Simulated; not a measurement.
# What Ba does to the states of a Ta surface

Ba on a (110) slab of Ta, 4 metal layers, one Ba atom per 2 × 2 cell, on top of a metal atom. A PBE calculation by the program (a plane-wave cutoff of 420 eV and 8 × 8 × 1 k-points). Curves are smoothed (Gaussian, σ = 0.15 eV).

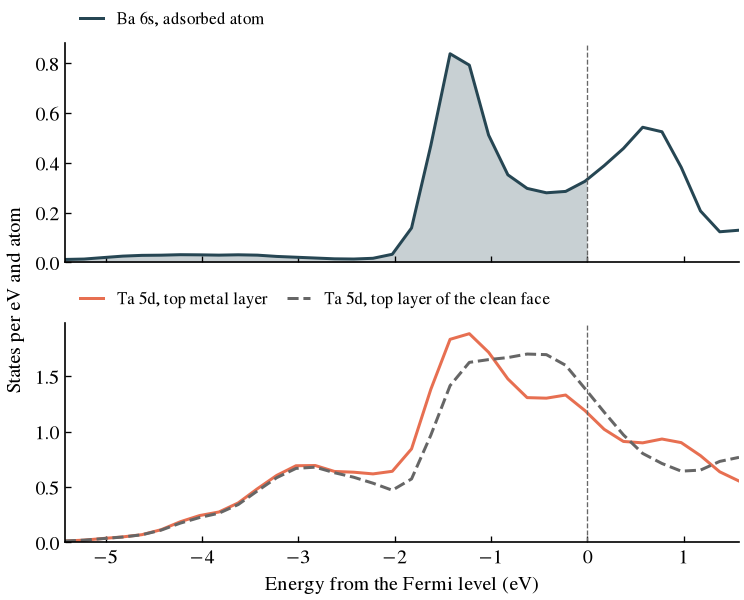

The filled Ba 6s states hold 0.9 electrons and peak at −1.4 eV. Counted from −5.4 eV up, the filled Ta 5d states of the top metal layer are centred at −1.6 eV, much as without Ba.

Spin–orbit coupling is left out; with Ta it would split and shift some states.

Measured cost of the runs behind these results (PBE, cutoff 420 eV), all on 8 threads of Arm Neoverse V2, shared host:

| run | formula | atoms | k-mesh | wall time |
| --- | --- | --- | --- | --- |
| relaxation of atoms and DOS | Ta | 4 | 16×16×1 | 13 s |
| SCF, states at listed k-points and DOS | BaTa16 | 17 | 8×8×1 | 2.5 min |
